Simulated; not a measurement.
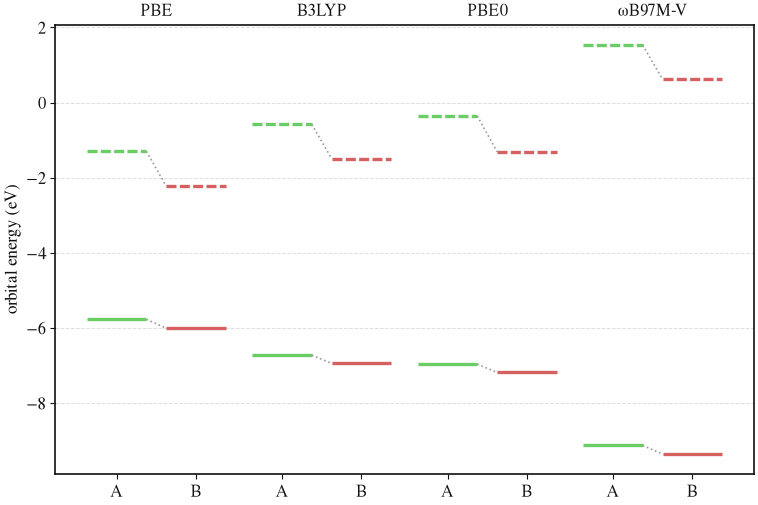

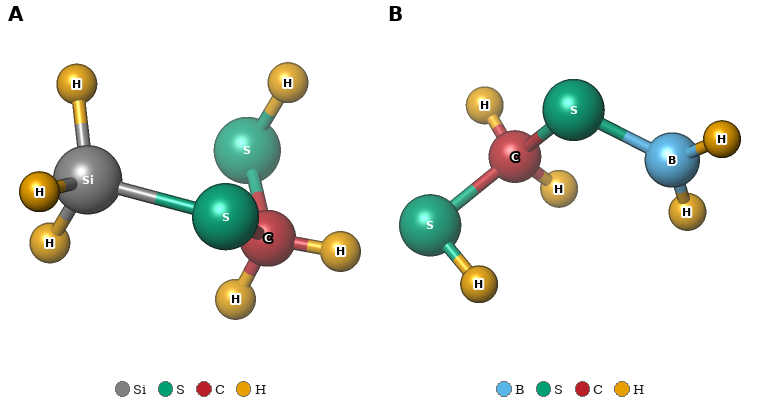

One change: A, CH₆S₂Si (SMILES [SiH3]SCS), becomes B, CH₅BS₂ (SMILES BSCS). SiH₃ on S is replaced by BH₂. HOMO (solid) and LUMO (dashed) computed in def2-TZVPP at PBE0-D4/def2-TZVP geometries, both minima by their frequencies, gas phase. Empty levels above zero depend strongly on the basis.

Question: What does the change do to HOMO and LUMO?

Answer: PBE: the HOMO falls by 0.24 eV, the LUMO falls by 0.93 eV, and the separation goes from 4.47 to 3.78 eV. B3LYP: the HOMO falls by 0.22 eV, the LUMO falls by 0.91 eV, and the separation goes from 6.14 to 5.45 eV. PBE0: the HOMO falls by 0.22 eV, the LUMO falls by 0.95 eV, and the separation goes from 6.60 to 5.88 eV. ωB97M-V: the HOMO falls by 0.23 eV, the LUMO falls by 0.91 eV, and the separation goes from 10.66 to 9.98 eV.

Question: Do the functionals agree on the effect?

Answer: They agree on the direction for both levels; the HOMO shift lies between −0.24 and −0.22 eV and the LUMO shift between −0.95 and −0.91 eV, while the separations themselves differ by up to 6.2 eV between functionals.

Note: one conformer of each flexible molecule.
